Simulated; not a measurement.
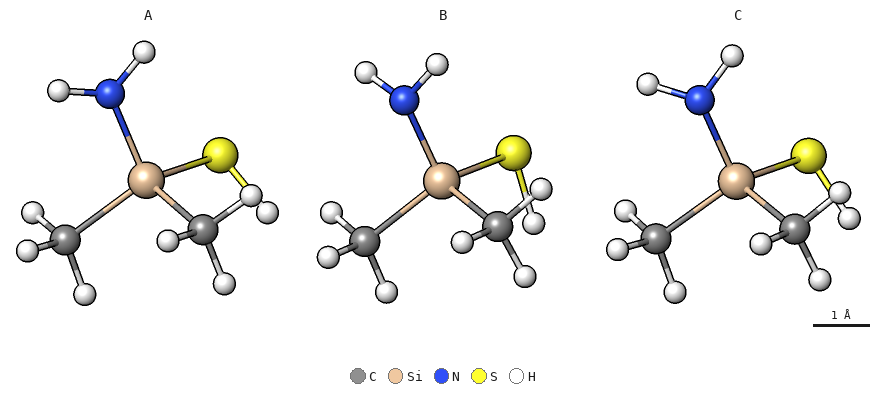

3 geometries from one relaxation of C$_{2}$H$_{9}$NSSi, in shuffled order. The picture is a ball-and-stick view, seen at a tilt.

The start comes from PBE-D4/def2-SVP.

These are results of RKS PBE0-D4/def2-TZVP, not measurements. Set-up: force threshold 0.005 eV/Å; at most 150 steps.

> Order the frames from highest to lowest energy.

A, C, B. They are steps 0, 16, 29, at +0.098 eV, +0.017 eV relative to the last. Over 24 accepted moves (29 points after the start) the energy falls by 0.098 eV. The largest force component goes from 0.65 to 0.0045 eV/Å. The line search rejected the trial steps at points 9, 11, 18, 21, 24 of the run, counted from 0. The atom that moves furthest after the best rigid fit is an H atom (0.81 Å). By element the largest moves are H 0.81 Å, N 0.30 Å, C 0.11 Å, S 0.10 Å, Si 0.08 Å. Near-neighbour distances that change, for instance: C–Si 1.893 → 1.862 Å, N–Si 1.741 → 1.717 Å, H–S 1.362 → 1.344 Å, C–H 1.109 → 1.093 Å. Among the angles between lasting bonds that change: C–Si–N 116.5° → 108.8°, N–Si–S 103.7° → 108.6°, C–Si–S 112.5° → 109.2°. Among other motions, groups turn about S–Si by about 30°.

Timing: the PBE0-D4/def2-TZVP relaxation behind this (14 atoms in its input) took 2.1 min (wall time) on 4 threads of Arm Neoverse V1. Launch command: `dft run in.yaml --threads 4 --pin off --events-out ev --progress --plain --max-ram 10444MiB`. The host was shared, and the program was a development build.
